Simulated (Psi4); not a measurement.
Single-point calculation, with input and output: C2H4O2 (charge −1) (part 2 of 2)

C2H4O2, charge −1, multiplicity 2; B3LYP/6-31G*, UKS (Psi4 1.11). The geometry is that of the parent species in another charge or spin state. The geometry comes from this level: PBE0-D4/def2-TZVP.

Geometry of the input (Å):
```
C  0.0125  1.0140  -0.1137
O  0.0657  -0.0917  0.7876
C  0.0165  -1.2918  0.2167
O  -0.0662  -1.5047  -0.9572
H  -0.9165  0.9961  -0.6849
H  0.0625  1.9054  0.5066
H  0.8539  0.9817  -0.8069
H  0.0640  -2.0661  0.9961
```

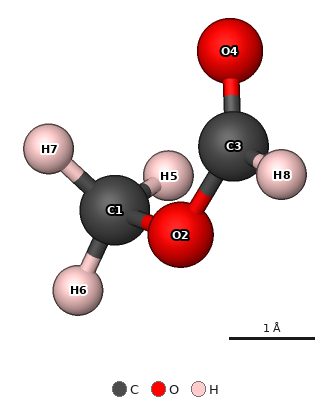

Fig. 1: The structure (ball-and-stick view, seen at a tilt; atoms are numbered from 1 in the order of the input).

**Log, continued**
```
 ------------------------------------------------------------------------------------

	total time  =         19 seconds =       0.32 minutes

Properties will be evaluated at   0.000000,   0.000000,   0.000000 [a0]
OEProp: No title given, name of density matrix used for the following properties is 'SCF alpha density'
  Mulliken Charges: (a.u.)
   Center  Symbol    Alpha    Beta     Spin     Total
       1     C     3.06623  3.07105 -0.00482 -0.13728
       2     O     4.23726  4.20975  0.02751 -0.44702
       3     C     3.32072  2.62211  0.69861  0.05717
       4     O     4.44569  4.16232  0.28337 -0.60801
       5     H     0.47360  0.44696  0.02664  0.07944
       6     H     0.46976  0.47195 -0.00219  0.05828
       7     H     0.47356  0.44696  0.02661  0.07948
       8     H     0.51317  0.56890 -0.05573 -0.08206

   Total alpha = 17.00000, Total beta = 16.00000, Total charge = -1.00000

  Mayer Bond Indices:

  Total Bond Index:
  Irrep: 1 Size: 8 x 8

                 1                   2                   3                   4                   5

    1     0.00000000000000     1.01081158880555     0.00585618733170     0.04924816578369     0.91233363860503
    2     1.01081158880555     0.00000000000000     0.89204728153440     0.01002879364822     0.01659216154479
    3     0.00585618733170     0.89204728153440     0.00000000000000     1.65753156292775     0.02693763518408
    4     0.04924816578369     0.01002879364822     1.65753156292775     0.00000000000000     0.01635534963586
    5     0.91233363860503     0.01659216154479     0.02693763518408     0.01635534963586     0.00000000000000
    6     0.95524729550889    -0.00740020206530     0.00737192287393     0.00965378666861    -0.01270774868554
    7     0.91237647623610     0.01657138574017     0.02690600678008     0.01634748926596    -0.01291785945268
    8     0.02519312120572    -0.01244295772471     0.89947651877511     0.02387515094870     0.00037323781538

                 6                   7                   8

    1     0.95524729550889     0.91237647623610     0.02519312120572
    2    -0.00740020206530     0.01657138574017    -0.01244295772471
    3     0.00737192287393     0.02690600678008     0.89947651877511
    4     0.00965378666861     0.01634748926596     0.02387515094870
    5    -0.01270774868554    -0.01291785945268     0.00037323781538
    6     0.00000000000000    -0.01270884880292     0.00030582893015
    7    -0.01270884880292     0.00000000000000     0.00037348479079
    8     0.00030582893015     0.00037348479079     0.00000000000000

  Alpha Contribution:
  Irrep: 1 Size: 8 x 8

                 1                   2                   3                   4                   5

    1     0.00000000000000     0.51803562237710     0.00297253277528     0.02557215215677     0.44329194179395
    2     0.51803562237710     0.00000000000000     0.39458904828723    -0.00818178504291     0.01229766701814
    3     0.00297253277528     0.39458904828723     0.00000000000000     0.60424412907039     0.02578753608420
    4     0.02557215215677    -0.00818178504291     0.60424412907039     0.00000000000000     0.00546988571001
    5     0.44329194179395     0.01229766701814     0.02578753608420     0.00546988571001     0.00000000000000
    6     0.47790090404623    -0.00369294750381     0.00370579254655     0.00452921848942    -0.00635442491785
    7     0.44333032210329     0.01228256433551     0.02575581998228     0.00546406160705    -0.00627939375321
    8     0.01218001212056    -0.00589013568467     0.45543697431828     0.01175107940190     0.00018146176056

                 6                   7                   8

    1     0.47790090404623     0.44333032210329     0.01218001212056
    2    -0.00369294750381     0.01228256433551    -0.00589013568467
    3     0.00370579254655     0.02575581998228     0.45543697431828
    4     0.00452921848942     0.00546406160705     0.01175107940190
    5    -0.00635442491785    -0.00627939375321     0.00018146176056
    6     0.00000000000000    -0.00635476425381     0.00018697255578
    7    -0.00635476425381     0.00000000000000     0.00018187355040
    8     0.00018697255578     0.00018187355040     0.00000000000000

  Beta Contribution:
  Irrep: 1 Size: 8 x 8

                 1                   2                   3                   4                   5

    1     0.00000000000000     0.49277596642846     0.00288365455642     0.02367601362691     0.46904169681109
    2     0.49277596642846     0.00000000000000     0.49745823324717     0.01821057869113     0.00429449452665
    3     0.00288365455642     0.49745823324717     0.00000000000000     1.05328743385737     0.00115009909988
    4     0.02367601362691     0.01821057869113     1.05328743385737     0.00000000000000     0.01088546392586
    5     0.46904169681109     0.00429449452665     0.00115009909988     0.01088546392586     0.00000000000000
    6     0.47734639146266    -0.00370725456149     0.00366613032739     0.00512456817919    -0.00635332376769
    7     0.46904615413281     0.00428882140466     0.00115018679780     0.01088342765891    -0.00663846569947
    8     0.01301310908516    -0.00655282204004     0.44403954445683     0.01212407154680     0.00019177605482

                 6                   7                   8

    1     0.47734639146266     0.46904615413281     0.01301310908516
    2    -0.00370725456149     0.00428882140466    -0.00655282204004
    3     0.00366613032739     0.00115018679780     0.44403954445683
    4     0.00512456817919     0.01088342765891     0.01212407154680
    5    -0.00635332376769    -0.00663846569947     0.00019177605482
    6     0.00000000000000    -0.00635408454912     0.00011885637437
    7    -0.00635408454912     0.00000000000000     0.00019161124039
    8     0.00011885637437     0.00019161124039     0.00000000000000

  Atomic Valences:

 #  #
 Irrep: 1
      1:    3.871066473476698
      2:    1.926208051483123
      3:    3.516127115407060
      4:    1.783040298878798
      5:    0.946966414646936
      6:    0.939762034427829
      7:    0.946948134557489
      8:    0.937154384741151

  Wiberg Bond Indices using Orthogonal Lowdin Orbitals:

  Total Bond Index:
  Irrep: 1 Size: 8 x 8

                 1                   2                   3                   4                   5

    1     0.00000000000000     1.18388927323279     0.08365128414339     0.05144312792376     0.92979632136185
    2     1.18388927323279     0.00000000000000     1.28061743983552     0.14732334255206     0.04640113551632
    3     0.08365128414339     1.28061743983552     0.00000000000000     2.06782105339337     0.01999656172607
    4     0.05144312792376     0.14732334255206     2.06782105339337     0.00000000000000     0.01134712983577
    5     0.92979632136185     0.04640113551632     0.01999656172607     0.01134712983577     0.00000000000000
    6     0.95905736958076     0.02554164855588     0.00946208556090     0.00644357361973     0.00771418365920
    7     0.92982499431284     0.04639052931298     0.01997901485924     0.01134087442084     0.00587345710873
    8     0.02560308313743     0.03835183496756     0.88327752152156     0.06783164844557     0.00069542877794

                 6                   7                   8

    1     0.95905736958076     0.92982499431284     0.02560308313743
    2     0.02554164855588     0.04639052931298     0.03835183496756
    3     0.00946208556090     0.01997901485924     0.88327752152156
    4     0.00644357361973     0.01134087442084     0.06783164844557
    5     0.00771418365920     0.00587345710873     0.00069542877794
    6     0.00000000000000     0.00771385081612     0.00009658354940
    7     0.00771385081612     0.00000000000000     0.00069558267857
    8     0.00009658354940     0.00069558267857     0.00000000000000

  Alpha Contribution:
  Irrep: 1 Size: 8 x 8

                 1                   2                   3                   4                   5

    1     0.00000000000000     0.60194608711749     0.05146206666697     0.02587404981703     0.45756529622262
    2     0.60194608711749     0.00000000000000     0.61835074505513     0.05609102451804     0.02818857590714
    3     0.05146206666697     0.61835074505513     0.00000000000000     0.89288212617767     0.01623139070510
    4     0.02587404981703     0.05609102451804     0.89288212617767     0.00000000000000     0.00516902365337
    5     0.45756529622262     0.02818857590714     0.01623139070510     0.00516902365337     0.00000000000000
    6     0.47960710306635     0.01273938851703     0.00476430012861     0.00303179443287     0.00384706436888
    7     0.45758974333598     0.02817954242088     0.01621410030991     0.00516391349028     0.00245734662212
    8     0.01267360265953     0.01951025533870     0.44133367717144     0.03366922236221     0.00034760471816

                 6                   7                   8

    1     0.47960710306635     0.45758974333598     0.01267360265953
    2     0.01273938851703     0.02817954242088     0.01951025533870
    3     0.00476430012861     0.01621410030991     0.44133367717144
    4     0.00303179443287     0.00516391349028     0.03366922236221
    5     0.00384706436888     0.00245734662212     0.00034760471816
    6     0.00000000000000     0.00384651725095     0.00005309594780
    7     0.00384651725095     0.00000000000000     0.00034791124662
    8     0.00005309594780     0.00034791124662     0.00000000000000

  Beta Contribution:
  Irrep: 1 Size: 8 x 8

                 1                   2                   3                   4                   5

    1     0.00000000000000     0.58194318611530     0.03218921747642     0.02556907810673     0.47223102513923
    2     0.58194318611530     0.00000000000000     0.66226669478039     0.09123231803402     0.01821255960918
    3     0.03218921747642     0.66226669478039     0.00000000000000     1.17493892721569     0.00376517102096
    4     0.02556907810673     0.09123231803402     1.17493892721569     0.00000000000000     0.00617810618240
    5     0.47223102513923     0.01821255960918     0.00376517102096     0.00617810618240     0.00000000000000
    6     0.47945026651441     0.01280226003884     0.00469778543229     0.00341177918686     0.00386711929031
    7     0.47223525097686     0.01821098689210     0.00376491454934     0.00617696093056     0.00341611048662
    8     0.01292948047789     0.01884157962886     0.44194384435012     0.03416242608336     0.00034782405979

                 6                   7                   8

    1     0.47945026651441     0.47223525097686     0.01292948047789
    2     0.01280226003884     0.01821098689210     0.01884157962886
    3     0.00469778543229     0.00376491454934     0.44194384435012
    4     0.00341177918686     0.00617696093056     0.03416242608336
    5     0.00386711929031     0.00341611048662     0.00034782405979
    6     0.00000000000000     0.00386733356517     0.00004348760160
    7     0.00386733356517     0.00000000000000     0.00034767143195
    8     0.00004348760160     0.00034767143195     0.00000000000000

  Atomic Valences:

 #  #
 Irrep: 1
      1:    4.163265453692818
      2:    2.768515203973096
      3:    4.364804961040039
      4:    2.363550750191103
      5:    1.021824217985880
      6:    1.016029295341985
      7:    1.021818303509333
      8:    1.016551683078030

    Psi4 run time: 0:00:18.58
```

**Key numbers**

```tsv
quantity	value
outcome	converged
total energy	−228.940830 hartree
basis functions	64
⟨S²⟩	0.753
hardware	1 thread of Intel Xeon (Sapphire Rapids), 64 GiB of memory available, shared host
wall time	20 s
peak memory	1 GiB
```

**Remarks**

Also noted for this run: unbound anion.
